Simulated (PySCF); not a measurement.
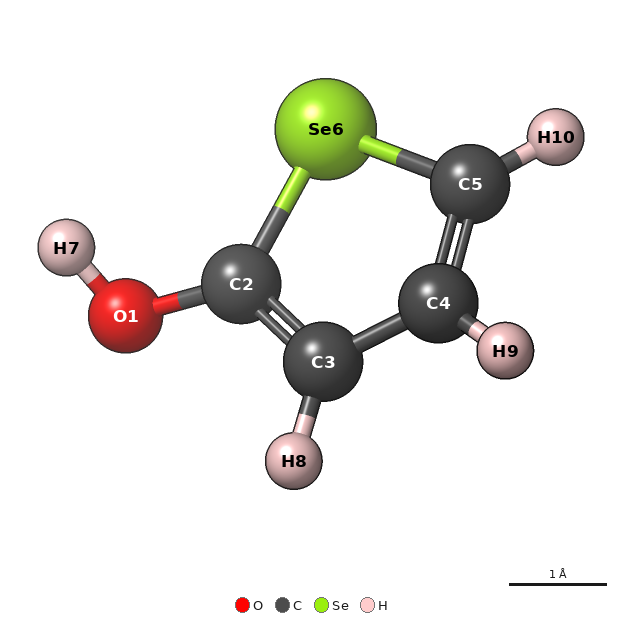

The view is orthographic, and the bar gives the scale. Geometry: a frame of a GFN2-xTB molecular-dynamics simulation, not a minimum.

Write Cartesian coordinates in Å in the frame of the picture: x to the right, y up, z towards the viewer, origin at the mean of the atomic positions.

```xyz
10
C4H4OSe
O   -2.17  -0.40  -0.95
C   -0.97  -0.07  -0.37
C   -0.12  -0.87   0.37
C    1.08  -0.27   0.70
C    1.40   0.97   0.18
Se  -0.09   1.54  -0.92
H   -2.78   0.31  -0.82
H   -0.42  -1.90   0.55
H    1.77  -0.76   1.30
H    2.29   1.46  -0.04
```

The PBE0/pcSseg-1 NMR shielding run behind this (10 atoms in its input) took 38 s of wall time on one thread (processor not recorded).
